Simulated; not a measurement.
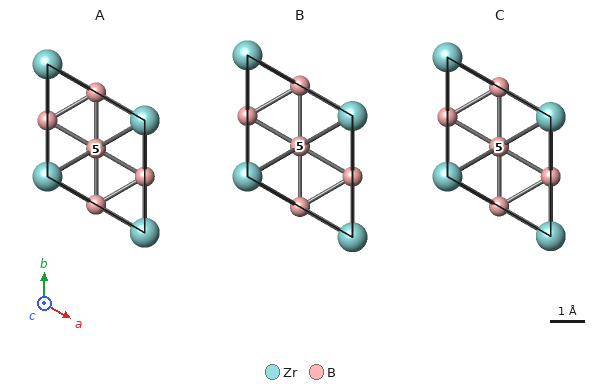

3 geometries from one relaxation of crystalline Zr2B3 (a generated structure, set up in P6/mmm) (coarse preliminary run), in shuffled order. The picture is a ball-and-stick view of the cell of the calculation, seen along the c axis.

Level of theory: DFT PBE, scalar-relativistic, plane waves, PAW. Set-up: plane-wave cutoff 420 eV; k-point mesh 6 × 6 × 4; occupations gaussian; smearing width 0.1 eV; no spin polarisation; cell and atoms relaxed; force threshold 0.04 eV/Å; at most 70 steps.

> Order the frames from highest to lowest energy.

A, C, B. They are steps 0, 2, 6, at +2414 meV per atom, +124 meV per atom relative to the last. The largest moves relative to the cell, 0.45 Å, are those of Zr atoms. B stays in place. The drawn cell changes as follows: a = b 3.307 → 3.571 Å (+8.0 %), c 6.258 → 6.587 Å (+5.3 %); the volume changes by +22.7 %. Near-neighbour distances that change, for instance: Zr–Zr 2.288 → 3.307 Å, Zr–Zr 3.970 → 3.280 Å, B–Zr 2.010 → 2.433 Å, Zr–Zr 3.307 → 3.571 Å. New near contacts form, among them: Zr–Zr (3.97 → 3.28 Å). The space group stays P6/mmm (No. 191). Over 5 accepted moves (6 points after the start) the energy falls by 2414 meV per atom. The largest force component goes from 24 to 0.02 eV/Å. The pressure goes from 129.51 to 0.28 GPa. At 1 point the geometry stayed and the basis and grid were re-selected for the new cell (energy shift of 5.2 meV per atom at most each time).

The PBE cell relaxation behind this (5 atoms in its input) needed 13 s of wall time on one thread of Intel Xeon at 2.7 GHz, with a peak memory of 0.38 GiB. The command was `dft run input.yaml --threads 1 --pin off --max-ram 2560MiB --backend cpu --events-out ev --progress --plain --runs-dir out`. The host was shared with other jobs. The program was a development build.
